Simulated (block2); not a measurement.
# BH2O (SMILES B[O]) at DMRG/STO-3G

What is the vertical doublet–quartet gap of BH2O at DMRG/STO-3G? 

The results are computed with block2 0.5.4.

2 further runs of the same task are left out: 1 that didn't finish, 1 set aside as unsound or not needed.

## 1. The system as given

The species is BH2O (4 atoms), meant as a doublet with charge 0. SMILES: `B[O]`. The shape is that of a PBE0-D4/def2-TZVP optimisation.

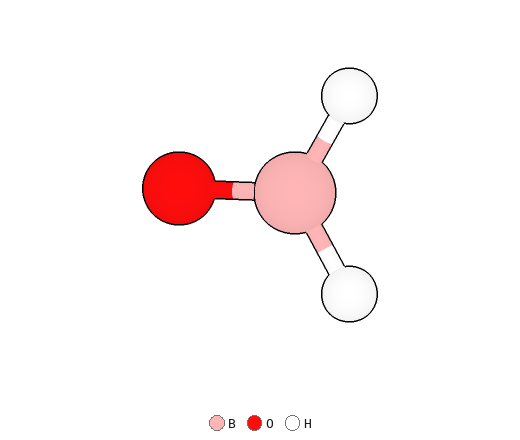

Viewed from a chosen angle; boron pink, oxygen red, hydrogen white.

## 2. A single-point energy at DMRG/STO-3G

File prepare.py:

```python
import numpy as np
from pyscf import ao2mo, cc, dft, gto, lo, mcscf, mp, scf
from pyscf.tools import fcidump

mol = gto.M(atom="""
B
O 1 1.281246
H 1 1.211128 2 119.88052
H 1 1.211253 3 120.24942 2 179.9998
""", basis="sto-3g", charge=0, spin=1, verbose=3)
print("nao                            = %d" % (mol.nao))
mf = scf.ROHF(mol)
mf.conv_tol = 1e-10
mf.max_cycle = 200
mf.kernel()
if not mf.converged:
    mf = mf.newton().run(mf.mo_coeff, mf.mo_occ)
print(f"SCF energy                     = {mf.e_tot:.10f}")
# single-reference ladder for comparison
ref = scf.UHF(mol).run(mf.make_rdm1(), conv_tol=1e-10)
pt = mp.MP2(ref, frozen=2).run()
mycc = cc.CCSD(ref, frozen=2)
mycc.max_cycle = 150
mycc.kernel()
print("MP2 total energy               = %.10f" % (pt.e_tot))
if mycc.converged:
    print("CCSD total energy              = %.10f" % (mycc.e_tot))
    print(f"CCSD(T) total energy           = {mycc.e_tot + mycc.ccsd_t():.10f}")
# a few density functionals on the same geometry and basis
ks = dft.UKS(mol, xc="m062x").set(conv_tol=1e-9, verbose=3).run(mf.make_rdm1())
if ks.converged:
    print(f"E(M06-2X)                      = {ks.e_tot:.8f}")
ks = dft.UKS(mol, xc="tpssh").set(conv_tol=1e-9, verbose=3).run(mf.make_rdm1())
if ks.converged:
    print(f"E(TPSSh)                       = {ks.e_tot:.8f}")
ks = dft.UKS(mol, xc="r2scan").set(conv_tol=1e-9, verbose=3).run(mf.make_rdm1())
if ks.converged:
    print("E(r2SCAN)                      = %.8f" % (ks.e_tot))
# localise doubly occupied and virtual orbitals apart
mo = mf.mo_coeff.copy()
for a, b in ((2, 7), (8, 12)):
    if b - a > 1:
        mo[:, a:b] = lo.PM(mol, mo[:, a:b]).kernel()
mf.mo_coeff = mo
# FCIDUMP for the DMRG program
cas = mcscf.CASCI(mf, 10, 11)
h1, ecore = cas.get_h1eff()
fcidump.from_integrals("FCIDUMP", h1, cas.get_h2eff(), 10, 11, nuc=ecore, ms=1)
# FCI check
ci = mcscf.CASCI(mf, 10, (6, 5))
ci.fix_spin_(ss=0.75)
ci.fcisolver.conv_tol = 1e-10
ci.fcisolver.max_cycle = 200
ci.kernel()
print(f"FCI energy                     = {ci.e_tot:.10f}")
```

File dmrg.conf:

```
sym c1
orbitals FCIDUMP
nelec 11
spin 1
irrep 1
occ 2 2 2 2 2 1 0 0 0 0
cbias 0.1
schedule
0 25 1E-07 1E-03
2 50 1E-07 1E-04
6 75 1E-07 1E-04
9 100 1E-07 1E-05
13 100 1E-08 0.0
end
maxiter 19
sweep_tol 1E-07
gaopt default
mem 2g
num_thrds 1
prefix ./tmp
outputlevel 1
onepdm
```

The run is started by

```
$ python prepare.py && block2main dmrg.conf
```

Standard output:

```text
$ python prepare.py
nao                            = 12
converged SCF energy = -99.3825734644293
SCF energy                     = -99.3825734644
converged SCF energy = -99.3856366699494  <S^2> = 0.76855593  2S+1 = 2.0184706
E(UMP2) = -99.4504779725998  E_corr = -0.0648413026503762
E(SCS-UMP2) = -99.4542501502958  E_corr = -0.06861348034633
E(UCCSD) = -99.47678645432737  E_corr = -0.09114978437791543
MP2 total energy               = -99.4504779726
CCSD total energy              = -99.4767864543
UCCSD(T) correction = -0.00297495695155414
CCSD(T) total energy           = -99.4797614113
converged SCF energy = -99.889103360982  <S^2> = 0.75951135  2S+1 = 2.0094888
E(M06-2X)                      = -99.88910336
converged SCF energy = -99.927584690128  <S^2> = 0.75705251  2S+1 = 2.0070401
E(TPSSh)                       = -99.92758469
converged SCF energy = -99.8576915380394  <S^2> = 0.76036918  2S+1 = 2.0103424
E(r2SCAN)                      = -99.85769154
CASCI E = -99.4805340559966  E(CI) = -32.5563880616938  S^2 = 0.7500000
FCI energy                     = -99.4805340560

$ block2main dmrg.conf

[... 34 lines left out ...]
integral sym error =            0
[... 39 lines left out ...]
Sweep =    8 | Direction =  forward | Bond dimension =   75 | Noise =  1.00e-04 | Dav threshold =  1.00e-07
Time elapsed =      5.090 | E =     -99.4805258647 | DE = -4.22e-06 | DW = 2.42938e-05

Sweep =    9 | Direction = backward | Bond dimension =  100 | Noise =  1.00e-05 | Dav threshold =  1.00e-07
Time elapsed =      5.844 | E =     -99.4805288208 | DE = -2.96e-06 | DW = 5.71922e-06

Sweep =   10 | Direction =  forward | Bond dimension =  100 | Noise =  1.00e-05 | Dav threshold =  1.00e-07
Time elapsed =      6.589 | E =     -99.4805332000 | DE = -4.38e-06 | DW = 8.78637e-06

Sweep =   11 | Direction = backward | Bond dimension =  100 | Noise =  1.00e-05 | Dav threshold =  1.00e-07
Time elapsed =      7.471 | E =     -99.4805334211 | DE = -2.21e-07 | DW = 6.08812e-06

Sweep =   12 | Direction =  forward | Bond dimension =  100 | Noise =  1.00e-05 | Dav threshold =  1.00e-07
Time elapsed =      8.286 | E =     -99.4805334249 | DE = -3.81e-09 | DW = 8.78504e-06

Sweep =   13 | Direction = backward | Bond dimension =  100 | Noise =  0.00e+00 | Dav threshold =  1.00e-08
Time elapsed =      9.211 | E =     -99.4805334298 | DE = -4.92e-09 | DW = 5.78953e-06

Final canonical form =  CRRRRRRRRR 0
DMRG Energy =  -99.480533429788863
npdm string = ['(C+D)0']

Build NPDM MPO | Nsites =    10 | Nmaxops =  2 | SymbolFree = T | Cutoff = 0.00e+00
 Site =     0 /    10 .. L =        4 R =        1 M =            0 Tmid = 0.000 T = 0.000
 Site =     1 /    10 .. L =        4 R =       19 M =           19 Tmid = 0.000 T = 0.000
 Site =     2 /    10 .. L =        4 R =       17 M =           17 Tmid = 0.000 T = 0.000
 Site =     3 /    10 .. L =        4 R =       15 M =           15 Tmid = 0.000 T = 0.000
 Site =     4 /    10 .. L =        4 R =       13 M =           13 Tmid = 0.000 T = 0.000
 Site =     5 /    10 .. L =        4 R =       11 M =           11 Tmid = 0.000 T = 0.000
 Site =     6 /    10 .. L =        4 R =        9 M =            9 Tmid = 0.000 T = 0.000
 Site =     7 /    10 .. L =        4 R =        7 M =            7 Tmid = 0.000 T = 0.000
 Site =     8 /    10 .. L =        4 R =        5 M =            5 Tmid = 0.000 T = 0.000
 Site =     9 /    10 .. L =        1 R =        4 M =            4 Tmid = 0.000 T = 0.000
Ttotal =      0.000

Expectation | Direction =  forward | BRA bond dimension =  100 | KET bond dimension =  100
Time elapsed =      0.123
NPDM Sorting | Nsites =    10 | Nmaxops =  2 | DotSite = 2 | SymbolFree = T | Compressed = T | LowMem = F | Mem = 800 B
Ttotal =      0.000

DMRG OCC =   1.982 1.996 1.958 1.958 1.935 1.032 0.067 0.025 0.024 0.022
```

Wall time 26 s (1 thread of Intel Xeon at 2.50GHz (Skylake/Cascade Lake), shared host); peak memory 0.21 GiB.

## 3. The quartet: the energy at DMRG/STO-3G

File prepare.py:

```python
from pyscf import ao2mo, cc, dft, gto, mcscf, mp, scf
from pyscf.tools import fcidump

mol = gto.M(atom="""
B     -0.00207870    -0.01946418    -0.02853486
O      1.93753620    -0.64401866     1.27915561
H     -1.98912572    -1.11059204     0.28648248
H      0.15854802     1.66012440    -1.57527570
""", basis="sto-3g", unit="bohr", charge=0, spin=3, verbose=4, max_memory=2000)
print("basis functions = %d" % (mol.nao))
mf = scf.ROHF(mol)
mf.conv_tol = 1e-10
mf.max_cycle = 200
mf.kernel()
if not mf.converged:
    mf = mf.newton().run(mf.mo_coeff, mf.mo_occ)
print("SCF energy = %.10f" % (mf.e_tot))
ref = scf.UHF(mol).run(mf.make_rdm1(), conv_tol=1e-10)
pt = mp.MP2(ref, frozen=2).run()
mycc = cc.CCSD(ref, frozen=2)
mycc.max_cycle = 150
mycc.kernel()
print("E(MP2) = %.10f" % (pt.e_tot))
if mycc.converged:
    print("CCSD total energy = %.10f" % (mycc.e_tot))
    print(f"CCSD(T) total energy = {mycc.e_tot + mycc.ccsd_t():.10f}")
ks = dft.UKS(mol, xc="m062x").set(conv_tol=1e-9, verbose=3).run(mf.make_rdm1())
if ks.converged:
    print("E(M06-2X) = %.8f" % (ks.e_tot))
ks = dft.UKS(mol, xc="tpssh").set(conv_tol=1e-9, verbose=3).run(mf.make_rdm1())
if ks.converged:
    print(f"E(TPSSh) = {ks.e_tot:.8f}")
ks = dft.UKS(mol, xc="r2scan").set(conv_tol=1e-9, verbose=3).run(mf.make_rdm1())
if ks.converged:
    print("E(r2SCAN) = %.8f" % (ks.e_tot))
occ_no, mo = mcscf.addons.make_natural_orbitals(mp.MP2(mf.to_uhf(), frozen=2).run())
mf.mo_coeff = mo
cas = mcscf.CASCI(mf, 10, 11)
h1, ecore = cas.get_h1eff()
fcidump.from_integrals("FCIDUMP", h1, cas.get_h2eff(), 10, 11, nuc=ecore, ms=3)
ci = mcscf.CASCI(mf, 10, (7, 4))
ci.fix_spin_(ss=3.75)
ci.fcisolver.conv_tol = 1e-10
ci.fcisolver.max_cycle = 200
ci.kernel()
print("E(FCI) = %.10f" % (ci.e_tot))
```

File dmrg.conf:

```
sym c1
orbitals FCIDUMP
nelec 11
spin 3
irrep 1
occ 2 2 2 2 1 1 1 0 0 0
cbias 0.1
schedule
0 12 1E-09 1E-03
2 25 1E-09 1E-04
4 50 1E-09 1E-04
7 100 1E-09 1E-05
11 100 1E-10 0.0
end
maxiter 17
sweep_tol 1E-06
fiedler
mem 2g
num_thrds 1
prefix ./tmp
outputlevel 2
onepdm
```

The run is started by

```
$ python prepare.py && block2main dmrg.conf
```

Standard output:

```text
$ python prepare.py

[INPUT] verbose = 4
[INPUT] num. atoms = 4
[INPUT] num. electrons = 15
[INPUT] charge = 0
[INPUT] spin (= nelec alpha-beta = 2S) = 3
[INPUT] symmetry False subgroup None
[INPUT] Mole.unit = bohr
[INPUT] Symbol           X                Y                Z      unit          X                Y                Z       unit  Magmom
[INPUT]  1 B     -0.001100000668  -0.010300000485  -0.015099997629 AA   -0.002078700000  -0.019464180000  -0.028534860000 Bohr   0.0
[INPUT]  2 O      1.025300002373  -0.340799998279   0.676899998032 AA    1.937536200000  -0.644018660000   1.279155610000 Bohr   0.0
[INPUT]  3 H     -1.052600000679  -0.587699998197   0.151599999744 AA   -1.989125720000  -1.110592040000   0.286482480000 Bohr   0.0
[INPUT]  4 H      0.083899999020   0.878499999772  -0.833600001356 AA    0.158548020000   1.660124400000  -1.575275700000 Bohr   0.0

nuclear repulsion = 25.0661859287838
number of shells = 8
number of NR pGTOs = 36
number of NR cGTOs = 12
basis = sto-3g
ecp = {}
CPU time:         1.05
basis functions = 12

******** <class 'pyscf.scf.rohf.ROHF'> ********
method = ROHF
initial guess = minao
damping factor = 0
level_shift factor = 0
DIIS = <class 'pyscf.scf.diis.CDIIS'>
diis_start_cycle = 1
diis_space = 8
diis_damp = 0
SCF conv_tol = 1e-10
SCF conv_tol_grad = None
SCF max_cycles = 200
direct_scf = True
direct_scf_tol = 1e-13
chkfile to save SCF result = tmposvcc29g
max_memory 2000 MB (current use 107 MB)
[... 132 lines left out ...]
CCSD(T) total energy = -99.2002315922
[... 44 lines left out ...]
WARN: HOMO 0.00972492109455569 >= LUMO -0.175165683105493
[... 35 lines left out ...]
WARN: HOMO 0.0208345507544446 >= LUMO -0.178080300870793
[... 112 lines left out ...]
 --> Site =    5-   6 .. Mmps =   12 Ndav =  14 E =    -99.1694920714 Error = 3.16e-04 FLOPS = 6.34e+07 Tdav = 0.07 T = 0.09
[... 30 lines left out ...]
 --> Site =    0-   1 .. Mmps =    3 Ndav =   3 E =    -99.1793195015 Error = 0.00e+00 FLOPS = 4.74e+07 Tdav = 0.00 T = 0.00
[... 21 lines left out ...]
 <-- Site =    4-   5 .. Mmps =   25 Ndav =   8 E =    -99.1994082513 Error = 6.87e-05 FLOPS = 2.22e+08 Tdav = 0.16 T = 0.20
[... 21 lines left out ...]
 --> Site =    8-   9 .. Mmps =   19 Ndav =   1 E =    -99.2004537951 Error = 5.21e-17 FLOPS = 2.35e+08 Tdav = 0.00 T = 0.02
[... 30 lines left out ...]
 --> Site =    3-   4 .. Mmps =   50 Ndav =   7 E =    -99.2005492602 Error = 2.69e-05 FLOPS = 8.56e+08 Tdav = 0.13 T = 0.17
[... 21 lines left out ...]
 <-- Site =    1-   2 .. Mmps =  100 Ndav =   1 E =    -99.2005700312 Error = 2.62e-10 FLOPS = 7.14e+08 Tdav = 0.00 T = 0.03
[... 30 lines left out ...]
 <-- Site =    6-   7 .. Mmps =   34 Ndav =   1 E =    -99.2005780947 Error = 0.00e+00 FLOPS = 8.52e+08 Tdav = 0.01 T = 0.04
[... 21 lines left out ...]
 --> Site =    6-   7 .. Mmps =  100 Ndav =   2 E =    -99.2005780949 Error = 2.62e-10 FLOPS = 1.00e+09 Tdav = 0.01 T = 0.06
[... 14 lines left out ...]
 <-- Site =    5-   6 .. Mmps =   62 Ndav =   4 E =    -99.2005781302 Error = 2.92e-15 FLOPS = 1.17e+09 Tdav = 0.08 T = 0.12
 <-- Site =    4-   5 .. Mmps =  100 Ndav =   6 E =    -99.2005794999 Error = 8.06e-08 FLOPS = 1.81e+09 Tdav = 0.31 T = 0.38
 <-- Site =    3-   4 .. Mmps =  100 Ndav =   4 E =    -99.2005794473 Error = 1.78e-06 FLOPS = 1.70e+09 Tdav = 0.10 T = 0.16
 <-- Site =    2-   3 .. Mmps =   64 Ndav =   5 E =    -99.2005721676 Error = 5.00e-18 FLOPS = 1.28e+09 Tdav = 0.03 T = 0.07
 <-- Site =    1-   2 .. Mmps =   16 Ndav =   1 E =    -99.2005721676 Error = 7.22e-18 FLOPS = 4.42e+08 Tdav = 0.00 T = 0.02
 <-- Site =    0-   1 .. Mmps =    4 Ndav =   1 E =    -99.2005721676 Error = 1.20e-16 FLOPS = 4.32e+07 Tdav = 0.00 T = 0.01
[... 9 lines left out ...]
DMRG Energy =  -99.200579499885819
[... 27 lines left out ...]
Expectation | Direction =  forward | BRA bond dimension =  100 | KET bond dimension =  100
 --> Site =    0-   1 .. Nterms =           19 Error =  0.000000000000/ 0.000000000000 FLOPS = 1.56e+07 Tmult = 0.00 T = 0.00
 --> Site =    1-   2 .. Nterms =           17 Error =  0.000000000000/ 0.000000000000 FLOPS = 2.01e+08 Tmult = 0.00 T = 0.01
 --> Site =    2-   3 .. Nterms =           15 Error =  0.000000000000/ 0.000000000000 FLOPS = 5.87e+08 Tmult = 0.00 T = 0.01
 --> Site =    3-   4 .. Nterms =           13 Error =  0.000000000184/ 0.000000000000 FLOPS = 1.22e+09 Tmult = 0.00 T = 0.01
 --> Site =    4-   5 .. Nterms =           11 Error =  0.000000279203/ 0.000000000000 FLOPS = 2.25e+09 Tmult = 0.00 T = 0.02
 --> Site =    5-   6 .. Nterms =            9 Error =  0.000000000000/ 0.000000000000 FLOPS = 1.39e+09 Tmult = 0.00 T = 0.01
 --> Site =    6-   7 .. Nterms =            7 Error =  0.000000000000/ 0.000000000000 FLOPS = 1.07e+09 Tmult = 0.00 T = 0.01
 --> Site =    7-   8 .. Nterms =            5 Error =  0.000000000000/ 0.000000000000 FLOPS = 3.63e+08 Tmult = 0.00 T = 0.01
 --> Site =    8-   9 .. Nterms =            4 Error =  0.000000000000/ 0.000000000000 FLOPS = 2.24e+07 Tmult = 0.00 T = 0.01
Time elapsed =      0.080
Time sweep =        0.080 | 7.12 MFLOP/SWP
 | Dmem = 222 KB (33%) | Imem = 20.3 KB (93%) | Hmem = 2.06 MB | Wmem = 74.2 KB | MaxBmem = 46.8 KB | MaxRmem = 43.8 KB
 | Tread = 0.002 | Twrite = 0.004 | Tfpread = 0.002 | Tfpwrite = 0.001 | data = 173 KB | cpsd = 117 KB | Tasync = 0.000
 | Trot = 0.003 | Tctr = 0.000 | Tint = 0.000 | Tmid = 0.000 | Tdctr = 0.000 | Tdiag = 0.001 | Tinfo = 0.002
 | Teff = 0.017 | Texpt = 0.007 | Tblk = 0.068 | Tmve = 0.012

NPDM Sorting | Nsites =    10 | Nmaxops =  2 | DotSite = 2 | SymbolFree = T | Compressed = T | LowMem = F | Mem = 800 B
 Site =     0 ..  T = 0.000
 Site =     1 ..  T = 0.000
 Site =     2 ..  T = 0.000
 Site =     3 ..  T = 0.000
 Site =     4 ..  T = 0.000
 Site =     5 ..  T = 0.000
 Site =     6 ..  T = 0.000
 Site =     7 ..  T = 0.000
 Site =     8 ..  T = 0.000
Ttotal =      0.000

DMRG OCC =   1.998 1.982 1.966 1.954 1.021 1.007 0.994 0.034 0.024 0.019
```

Wall time 22 s (1 thread of Intel Xeon at 2.50GHz (Skylake/Cascade Lake), shared host); peak memory 0.21 GiB.

## 4. What came out

Level: DMRG/STO-3G, 2 core orbitals frozen.

| quantity | value |
| --- | --- |
| run 1, DMRG/STO-3G: total energy | -99.48053 Eh |
| quartet: total energy | -99.20058 Eh |
| vertical energy of the quartet above the doublet | 7.618 eV |

**Reading.** At this shape the quartet lies 7.62 eV (176 kcal/mol) above the doublet. In a minimal basis such a difference can be off by several eV, whatever the method.
